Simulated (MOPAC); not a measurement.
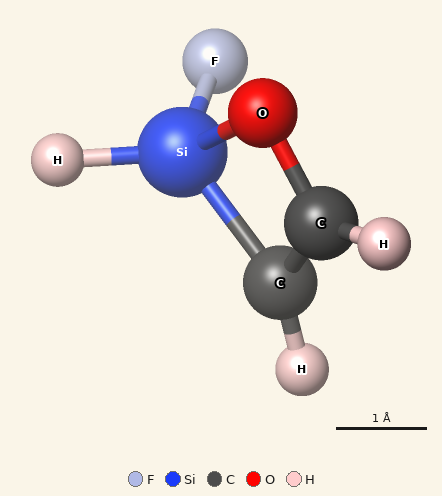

Figure 1. The structure as given in the input (ball-and-stick view, seen at a tilt).

Frequency calculation, with input and output: C₂H₃FOSi (part 1 of 2)

- system: C₂H₃FOSi, SMILES F[SiH]1C=CO1
- method: MNDOD, closed shell (MOPAC 23.2.5)

The geometry was optimised with MNDOD.

**Input file (mol.mop)**
```
MNDOD FORCE THERMO(298,398,100) AUX(PRECISION=9) THREADS=1
frequencies of C2H3FOSi

F     -1.682673 1     1.308385 1     1.160068 1
Si    -0.424945 1     0.978658 1     0.102729 1
C      0.792294 1    -0.377554 1     0.502247 1
C      0.217502 1    -1.144877 1    -0.493991 1
O     -0.819625 1    -0.380225 1    -1.035275 1
H     -0.010686 1     2.183252 1    -0.485315 1
H      1.614298 1    -0.584673 1     1.168534 1
H      0.402667 1    -2.135938 1    -0.900621 1
```

Machine: 1 thread of Arm Neoverse N1, 16 GiB of memory available, shared host.

Launched with:
```bash
mopac mol.mop
```

**What the program printed**
```
MOPAC v23.2.5
MNDOD CALCULATION RESULTS

 *  MNDOD      - The MNDOD Hamiltonian to be used
 *  FORCE      - FORCE CALCULATION SPECIFIED
 *  THREADS=1  - MULTI-THREADING NOT USED
 *  AUX        - OUTPUT AUXILIARY INFORMATION
 *  THERMO     - THERMODYNAMIC QUANTITIES TO BE CALCULATED
MNDOD FORCE THERMO(298,398,100) AUX(PRECISION=9) THREADS=1
 frequencies of C2H3FOSi

   ATOM   CHEMICAL          X               Y               Z
  NUMBER   SYMBOL      (ANGSTROMS)     (ANGSTROMS)     (ANGSTROMS)

     1       F         -1.68267300  *   1.30838500  *   1.16006800  *
     2      Si         -0.42494500  *   0.97865800  *   0.10272900  *
     3       C          0.79229400  *  -0.37755400  *   0.50224700  *
     4       C          0.21750200  *  -1.14487700  *  -0.49399100  *
     5       O         -0.81962500  *  -0.38022500  *  -1.03527500  *
     6       H         -0.01068600  *   2.18325200  *  -0.48531500  *
     7       H          1.61429800  *  -0.58467300  *   1.16853400  *
     8       H          0.40266700  *  -2.13593800  *  -0.90062100  *

          CARTESIAN COORDINATES

    NO.       ATOM           X           Y           Z

     1         F         -1.6827      1.3084      1.1601
     2        Si         -0.4249      0.9787      0.1027
     3         C          0.7923     -0.3776      0.5022
     4         C          0.2175     -1.1449     -0.4940
     5         O         -0.8196     -0.3802     -1.0353
     6         H         -0.0107      2.1833     -0.4853
     7         H          1.6143     -0.5847      1.1685
     8         H          0.4027     -2.1359     -0.9006

           Empirical Formula: C2 H3 O F Si  =     8 atoms

      MOLECULAR POINT GROUP   :   C1

      RHF CALCULATION, NO. OF DOUBLY OCCUPIED LEVELS = 14

          HEAT OF FORMATION =    -109.315681 KCALS/MOLE

          CARTESIAN COORDINATE DERIVATIVES

   NUMBER  ATOM         X            Y            Z

     1       F     -0.000066    -0.002387     0.004473
     2      Si      0.001679     0.001586     0.002806
     3       C     -0.000870    -0.000196    -0.001965
     4       C     -0.003032     0.001973     0.004136
     5       O     -0.006232    -0.000455     0.004837
     6       H      0.002442    -0.000631    -0.007497
     7       H      0.004014     0.002069    -0.003005
     8       H      0.002065    -0.001959    -0.003786

 DIPOLE           X         Y         Z       TOTAL
 POINT-CHG.     0.969     0.681    -0.576     1.317
 HYBRID         0.171     0.253    -0.086     0.317
 SUM            1.140     0.933    -0.662     1.615

          GRADIENT NORM =   0.01583

          MOLECULAR WEIGHT =   90.13

          ROTATIONAL CONSTANTS IN CM(-1)

          A =    0.30326990   B =    0.11096969   C =    0.09621234

           PRINCIPAL MOMENTS OF INERTIA IN UNITS OF 10**(-40)*GRAM-CM**2

          A =       92.3072   B =      252.2670   C =      290.9605

          ORIENTATION OF MOLECULE IN FORCE CALCULATION

    NO.       ATOM         X         Y         Z

     1          F      -1.7777   -0.4658   -0.4796
     2         Si      -0.1018   -0.4658   -0.4796
     3          C       0.8265    1.1525   -0.4796
     4          C       1.1747    0.9175    0.8377
     5          O       0.5874   -0.3001    1.1922
     6          H       0.3431   -1.5641   -1.2308
     7          H       1.0638    1.9727   -1.1379
     8          H       1.7652    1.4483    1.5803

    FIRST DERIVATIVES WILL BE USED IN THE CALCULATION OF SECOND DERIVATIVES

          ESTIMATED TIME TO COMPLETE CALCULATION =        0.38 SECONDS

    FOR POINT-GROUP C1   THERE ARE   1 UNIQUE SYMMETRY FUNCTIONS.

 STEP:   1 TIME =     0.01 SECS, INTEGRAL =      0.01 TIME LEFT: 172799.99
 STEP:   2 TIME =     0.01 SECS, INTEGRAL =      0.02 TIME LEFT: 172799.98
 STEP:   3 TIME =     0.00 SECS, INTEGRAL =      0.02 TIME LEFT: 172799.98
 STEP:   4 TIME =     0.01 SECS, INTEGRAL =      0.02 TIME LEFT: 172799.98
 STEP:   5 TIME =     0.01 SECS, INTEGRAL =      0.03 TIME LEFT: 172799.97
 STEP:   6 TIME =     0.01 SECS, INTEGRAL =      0.04 TIME LEFT: 172799.96
 STEP:   7 TIME =     0.01 SECS, INTEGRAL =      0.05 TIME LEFT: 172799.95
 STEP:   8 TIME =     0.01 SECS, INTEGRAL =      0.05 TIME LEFT: 172799.95
 STEP:   9 TIME =     0.01 SECS, INTEGRAL =      0.06 TIME LEFT: 172799.94
 STEP:  10 TIME =     0.01 SECS, INTEGRAL =      0.07 TIME LEFT: 172799.93
 STEP:  11 TIME =     0.01 SECS, INTEGRAL =      0.08 TIME LEFT: 172799.92
 STEP:  12 TIME =     0.01 SECS, INTEGRAL =      0.09 TIME LEFT: 172799.91
 STEP:  13 TIME =     0.01 SECS, INTEGRAL =      0.09 TIME LEFT: 172799.91
 STEP:  14 TIME =     0.01 SECS, INTEGRAL =      0.10 TIME LEFT: 172799.90
 STEP:  15 TIME =     0.01 SECS, INTEGRAL =      0.11 TIME LEFT: 172799.89
 STEP:  16 TIME =     0.01 SECS, INTEGRAL =      0.12 TIME LEFT: 172799.88
 STEP:  17 TIME =     0.01 SECS, INTEGRAL =      0.12 TIME LEFT: 172799.88
 STEP:  18 TIME =     0.00 SECS, INTEGRAL =      0.12 TIME LEFT: 172799.88
 STEP:  19 TIME =     0.01 SECS, INTEGRAL =      0.13 TIME LEFT: 172799.87
 STEP:  20 TIME =     0.01 SECS, INTEGRAL =      0.14 TIME LEFT: 172799.86
 STEP:  21 TIME =     0.01 SECS, INTEGRAL =      0.15 TIME LEFT: 172799.85
 STEP:  22 TIME =     0.01 SECS, INTEGRAL =      0.16 TIME LEFT: 172799.84
 STEP:  23 TIME =     0.01 SECS, INTEGRAL =      0.16 TIME LEFT: 172799.84
 STEP:  24 TIME =     0.01 SECS, INTEGRAL =      0.17 TIME LEFT: 172799.83

(To convert to Hartree/Bohr^2, multiply by (10^(-21) x N x a0^2)/(4.184 x 627.51) =  0.0642)

           FORCE MATRIX IN MILLIDYNES/ANGSTROM

                  F  1      Si  2       C  3       C  4       O  5       H  6
 ------------------------------------------------------------------------------
     F    1   6.928216
    Si    2   6.351311  12.442677
     C    3   0.274923   2.934970  16.089962
     C    4   0.106856   2.662577   8.165070  18.336892
     O    5   0.313288   3.397056   2.088373   6.856477  10.156352
     H    6   0.384502   3.131866   0.222113   0.141940   0.313539   3.411327
     H    7   0.019943   0.247412   6.217520   0.529136   0.157089   0.019775
     H    8   0.019692   0.158545   0.454672   5.892124   0.779446   0.018899

                  H  7       H  8
 ------------------------------
     H    7   6.750776
     H    8   0.010383   6.615278

          HEAT OF FORMATION =    -109.315681 KCALS/MOLE

          ZERO POINT ENERGY      32.128 KCAL/MOL

           NORMAL COORDINATE ANALYSIS (Total motion = 1 Angstrom)

   Root No.       1         2         3         4         5         6         7         8

                 1 A       2 A       3 A       4 A       5 A       6 A       7 A       8 A

                 213.9     233.0     449.0     653.3     664.5     751.4     863.4     910.9

           1    0.0475    0.0150   -0.0456    0.0508    0.0296    0.0029    0.0036   -0.0604
           2    0.1184   -0.0675   -0.0305   -0.0019   -0.0014   -0.0089    0.0072    0.0050
           3    0.0728    0.1218   -0.0210   -0.0057   -0.0000    0.0098    0.0043    0.0021
           4    0.0490    0.0134   -0.0332    0.0178    0.0078    0.0004   -0.0075    0.0115
           5   -0.0671    0.0432    0.0247    0.0546    0.0925    0.0272   -0.0087   -0.0322
           6   -0.0346   -0.0721    0.0117    0.1105   -0.0503   -0.0147   -0.0082   -0.0181
           7   -0.0318    0.1115    0.0928    0.0049   -0.0801    0.0136   -0.0570    0.0434
           8   -0.0238   -0.0106   -0.0344    0.0391   -0.1223    0.0270    0.0257    0.0927
           9   -0.0213   -0.0148   -0.0110   -0.0942   -0.0472   -0.0098    0.0281   -0.0350
          10   -0.1393   -0.0212   -0.0503   -0.0678   -0.0490   -0.0144   -0.0097   -0.0379
          11    0.0458   -0.0162    0.0548   -0.0375   -0.0638   -0.0263    0.0112   -0.0363
          12    0.0195    0.0210    0.0409   -0.0849   -0.0111   -0.0003    0.0122   -0.0457
          13    0.0118   -0.1212    0.0901   -0.0521    0.0501   -0.0002    0.0130    0.0254
          14   -0.0418    0.0243   -0.0274   -0.1033   -0.0200   -0.0177   -0.0008   -0.0104
          15   -0.0257   -0.0179   -0.0214   -0.0427    0.1463   -0.0202   -0.0154    0.0880
          16   -0.0476    0.0098   -0.1029    0.1173    0.0575    0.0100    0.1984    0.1705
          17   -0.0967    0.0856    0.0073    0.1814    0.0608   -0.3844    0.0068    0.0476
          18   -0.0385   -0.1361   -0.0107   -0.0289    0.0252    0.5888    0.0933   -0.0314
          19   -0.0610    0.2400    0.1853    0.1087   -0.0721   -0.0335    0.4176    0.1929
          20   -0.0111   -0.0432   -0.0886    0.0131   -0.1706    0.0958   -0.2561    0.2162
          21   -0.0159   -0.0087   -0.0454   -0.0872   -0.1058    0.0600   -0.1515    0.1707
          22   -0.2993   -0.0578   -0.2325   -0.1023   -0.0175   -0.0313    0.1143   -0.0130
          23    0.1458   -0.0406    0.1605   -0.0583    0.0944   -0.0286   -0.0696    0.0334
          24    0.0751    0.0679    0.1104   -0.0449   -0.1444    0.0174   -0.0288   -0.1088

   Root No.       9        10        11        12        13        14        15        16

                 9 A      10 A      11 A      12 A      13 A      14 A      15 A      16 A

                 922.7     990.7    1031.2    1143.6    1246.4    1432.1    1619.3    2417.9

           1   -0.0204   -0.0161    0.1680   -0.0226    0.0030    0.0064    0.0021    0.0016
           2    0.0117    0.0001    0.0018   -0.0003   -0.0006   -0.0010    0.0011   -0.0009
           3    0.0080    0.0005   -0.0006   -0.0004    0.0010    0.0020   -0.0011   -0.0005
           4   -0.0112    0.0096   -0.1376    0.0299   -0.0046   -0.0153   -0.0071    0.0095
           5   -0.0022    0.0032   -0.0235    0.0142   -0.0012   -0.0022   -0.0126   -0.0259
           6   -0.0019    0.0019   -0.0097    0.0148   -0.0045   -0.0253    0.0054   -0.0176
           7    0.0188    0.0447    0.0325   -0.0557    0.0299   -0.0333   -0.0465    0.0007
           8   -0.0433   -0.0318   -0.0004   -0.0923    0.0165   -0.0161    0.0507    0.0007
           9    0.0011   -0.0170   -0.0016   -0.0004    0.0557   -0.0630   -0.2075   -0.0011
          10    0.0189   -0.0932   -0.0352    0.0037    0.0159    0.1112    0.0500    0.0008
          11    0.0054    0.0590   -0.0059    0.0050    0.0260    0.1969   -0.0625    0.0005
          12    0.0087    0.0376   -0.0076   -0.0012    0.0018   -0.0128    0.2358    0.0005
          13   -0.0010    0.0136    0.0288   -0.0054   -0.0343   -0.0489   -0.0038   -0.0003
          14    0.0038   -0.0116    0.0260    0.0203   -0.0550   -0.1291    0.0049   -0.0013
          15   -0.0242   -0.0099    0.0124   -0.0463   -0.0054    0.0740   -0.0183   -0.0001
          16    0.5359    0.0409    0.0715   -0.0197    0.0045    0.0101    0.0094   -0.3073
          17    0.1578    0.0163    0.0532    0.0087   -0.0209   -0.0458    0.0171    0.7460
          18    0.0939    0.0038   -0.0115    0.0032    0.0257    0.0433   -0.0374    0.5124
          19   -0.1817   -0.1313    0.1173    0.2859   -0.0642    0.1024    0.0340   -0.0007
          20    0.0253    0.0458    0.2173    0.1892   -0.0637    0.1047    0.1286   -0.0008
          21    0.0152    0.0166    0.2971    0.4638   -0.0763    0.1107   -0.1081   -0.0042
          22   -0.0897    0.4879    0.0547    0.0317    0.1302    0.0409    0.1330   -0.0002
          23    0.0493   -0.2930    0.0130    0.1286    0.4958   -0.0843    0.2462    0.0010
          24    0.0619   -0.1731   -0.0902   -0.1183   -0.4433    0.2424   -0.0293    0.0008

   Root No.      17        18

                17 A      18 A

                3441.1    3491.1

           1    0.0000    0.0000
           2    0.0000    0.0000
           3   -0.0000    0.0000
           4    0.0002    0.0002
           5    0.0001    0.0002
           6    0.0003    0.0003
           7    0.0022   -0.0138
           8    0.0055   -0.0519
           9   -0.0028    0.0449
          10   -0.0367   -0.0063
          11   -0.0317   -0.0055
          12   -0.0482   -0.0082
          13   -0.0010    0.0002
          14   -0.0011    0.0009
          15   -0.0010   -0.0007
          16   -0.0000    0.0005
          17    0.0007   -0.0002
          18   -0.0003    0.0004
          19   -0.0233    0.1753
          20   -0.0809    0.6165
          21    0.0654   -0.5032
          22    0.4446    0.0551
          23    0.4052    0.0498
          24    0.5507    0.0688

           MASS-WEIGHTED COORDINATE ANALYSIS (NORMAL COORDINATES)

   Root No.       1         2         3         4         5         6         7         8

                 1 A       2 A       3 A       4 A       5 A       6 A       7 A       8 A

                 213.9     233.0     449.0     653.3     664.5     751.4     863.4     910.9

           1    0.1973    0.0627   -0.2523    0.2114    0.1194    0.0168    0.0246   -0.3381
           2    0.4921   -0.2820   -0.1688   -0.0080   -0.0058   -0.0508    0.0489    0.0280
           3    0.3025    0.5089   -0.1161   -0.0237   -0.0001    0.0564    0.0291    0.0116
           4    0.2475    0.0678   -0.2237    0.0902    0.0384    0.0029   -0.0623    0.0782
           5   -0.3388    0.2196    0.1659    0.2763    0.4542    0.1891   -0.0724   -0.2193
           6   -0.1747   -0.3662    0.0786    0.5594   -0.2469   -0.1026   -0.0678   -0.1232
           7   -0.1050    0.3703    0.4083    0.0162   -0.2572    0.0620   -0.3098    0.1930
           8   -0.0787   -0.0354   -0.1515    0.1295   -0.3927    0.1228    0.1395    0.4124
           9   -0.0704   -0.0493   -0.0483   -0.3119   -0.1517   -0.0447    0.1525   -0.1559
          10   -0.4605   -0.0703   -0.2213   -0.2244   -0.1572   -0.0655   -0.0527   -0.1687
          11    0.1514   -0.0538    0.2412   -0.1242   -0.2050   -0.1198    0.0608   -0.1618
          12    0.0643    0.0698    0.1798   -0.2809   -0.0356   -0.0015    0.0661   -0.2033
          13    0.0450   -0.4645    0.4574   -0.1992    0.1855   -0.0010    0.0814    0.1304
          14   -0.1595    0.0932   -0.1389   -0.3946   -0.0740   -0.0928   -0.0050   -0.0532
          15   -0.0979   -0.0686   -0.1089   -0.1630    0.5420   -0.1060   -0.0968    0.4520
          16   -0.0456    0.0095   -0.1311    0.1125    0.0535    0.0132    0.3122    0.2198
          17   -0.0926    0.0824    0.0093    0.1740    0.0566   -0.5070    0.0107    0.0614
          18   -0.0368   -0.1309   -0.0136   -0.0277    0.0234    0.7767    0.1468   -0.0404
          19   -0.0584    0.2310    0.2362    0.1042   -0.0670   -0.0442    0.6573    0.2487
          20   -0.0106   -0.0416   -0.1129    0.0126   -0.1587    0.1263   -0.4030    0.2788
          21   -0.0152   -0.0084   -0.0578   -0.0836   -0.0984    0.0792   -0.2385    0.2201
          22   -0.2865   -0.0556   -0.2964   -0.0981   -0.0163   -0.0412    0.1798   -0.0168
          23    0.1396   -0.0391    0.2045   -0.0559    0.0878   -0.0378   -0.1096    0.0430
          24    0.0719    0.0654    0.1407   -0.0430   -0.1343    0.0229   -0.0453   -0.1403

   Root No.       9        10        11        12        13        14        15        16

                 9 A      10 A      11 A      12 A      13 A      14 A      15 A      16 A

                 922.7     990.7    1031.2    1143.6    1246.4    1432.1    1619.3    2417.9
```

Cost: the MOPAC run behind this (8 atoms in its input) needed 0.26 s (wall time) on one thread of Arm Neoverse N1. The machine was shared with other jobs.
